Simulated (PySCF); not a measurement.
## Excited-state calculation of C₂H₃F

System: C₂H₃F.
Method: TDA CAM-B3LYP/def2-SVPD, vertical, gas phase, core orbitals frozen in the response (PySCF 2.14.0).

The geometry comes from this level: GFN2-xTB, MD frame at 8100 fs, 500 K.

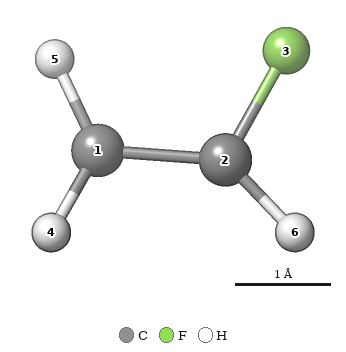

**Figure 1.** The input geometry (ball-and-stick view, seen at a tilt; atoms are numbered from 1 in the order of the input). Bond lengths as drawn: C–C 1.35 Å, C–F 1.36 Å and C–H 1.07 to 1.08 Å.

## Input file
```
{"job": {"kind": "uv", "xc": "CAM-B3LYP", "basis": "def2-SVPD", "nstates": 4, "ntriplets": 0, "tda": true}, "charge": 0, "multiplicity": 1}
C      9.627043    -1.066080    -7.231204
C      9.341864    -2.031457    -6.325124
F     10.356437    -2.225753    -5.443611
H      8.762414    -0.831413    -7.820721
H     10.505106    -0.443718    -7.105083
H      8.605168    -2.793111    -6.175359
```

The first line tells a small driver script what to run in PySCF; the rest is the geometry in Å.

Machine: 1 CPU thread, shared host.

Command:
```bash
OMP_NUM_THREADS=1 python <driver script> task.json out
```

## The program's output
```
coarse grid: 5120 points
cycle   1  E = -177.5501624650  dE =  2.310e-01  |g| = 4.593e-01  |ddm| = 2.958e+00
cycle   2  E = -177.5337344280  dE =  1.643e-02  |g| = 5.825e-01  |ddm| = 7.744e-01
cycle   3  E = -177.5925210108  dE = -5.879e-02  |g| = 2.911e-02  |ddm| = 4.120e-01
cycle   4  E = -177.5926857908  dE = -1.648e-04  |g| = 1.168e-02  |ddm| = 4.394e-02
cycle   5  E = -177.5927101510  dE = -2.436e-05  |g| = 7.264e-03  |ddm| = 1.876e-02
cycle   6  E = -177.5927220776  dE = -1.193e-05  |g| = 1.022e-03  |ddm| = 7.150e-03
cycle   7  E = -177.5927223978  dE = -3.202e-07  |g| = 4.315e-04  |ddm| = 1.927e-03
final grid: 50136 points
cycle   8  E = -177.6205001843  dE = -1.300e-05  |g| = 3.010e-03  |ddm| = 2.911e-02
cycle   9  E = -177.6204998724  dE =  3.120e-07  |g| = 3.565e-03  |ddm| = 6.315e-03
cycle  10  E = -177.6205020612  dE = -2.189e-06  |g| = 3.620e-04  |ddm| = 2.519e-03
cycle  11  E = -177.6205020864  dE = -2.519e-08  |g| = 7.072e-05  |ddm| = 3.890e-04
cycle  12  E = -177.6205020876  dE = -1.212e-09  |g| = 2.345e-05  |ddm| = 1.156e-04
cycle  13  E = -177.6205020877  dE = -1.237e-10  |g| = 9.392e-06  |ddm| = 3.201e-05
```

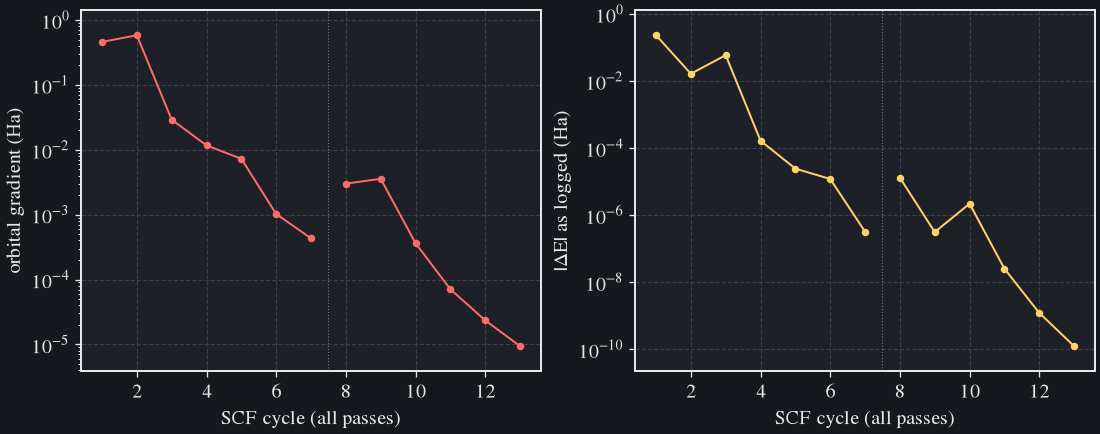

**Figure 2.** Convergence of the self-consistent field: orbital gradient and size of the energy change against the SCF cycle. The dotted line marks the change from a coarse to the final integration grid. The first 7 cycles use a coarse grid, the final grid takes over at cycle 8, and the field converges after 13 cycles in all.

```
converged SCF energy = -177.6205020877

Static polarisability (au): isotropic 27.357, principal 20.807 25.607 35.656

Singlet excitations
state   eV       nm        f      main configurations
  1   7.3797    168.0   0.06014   H->L+1 0.95
  2   7.6924    161.2   0.39112   H->L 0.83
  3   7.8906    157.1   0.03839   H->L+2 0.81
  4   8.4552    146.6   0.00095   H-1->L 0.97
```

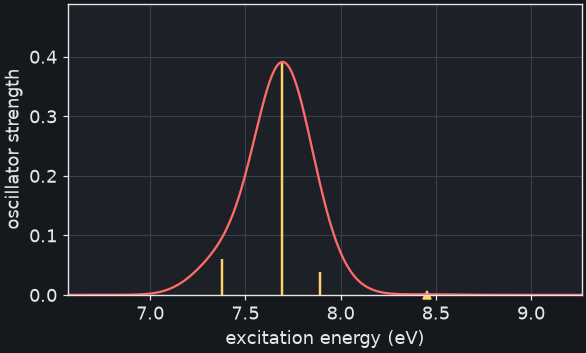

**Figure 3.** Computed excitations as sticks (degenerate states added up, dark ones marked on the axis), with a Gaussian envelope of 0.35 eV full width at half maximum, scaled to the tallest. Of the 4 states the lowest lies at 7.38 eV (f = 0.060); the strongest line is at 7.69 eV, or 161 nm (f = 0.391).

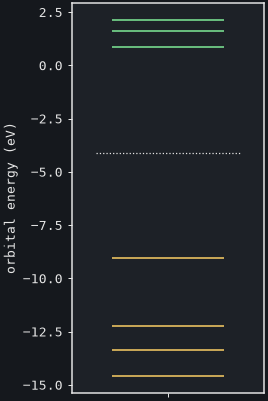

**Figure 4.** Orbital energies near the frontier; the dotted line parts filled from empty levels, and levels within 0.02 eV of each other stand side by side. Highest filled −9.06 eV, lowest empty 0.85 eV, 9.91 eV apart.

## Results in brief

- outcome: converged
- total energy: −177.620502 hartree
- HOMO: −9.06 eV
- LUMO: 0.85 eV
- dipole moment: 1.48 D
- mean polarisability: 27.36 a.u.
- lowest excitation: 7.38 eV
- wall time: 1.9 s
- peak memory: 0.38 GiB

Hardware: one thread of AMD EPYC 7B13. The machine was shared with other jobs.
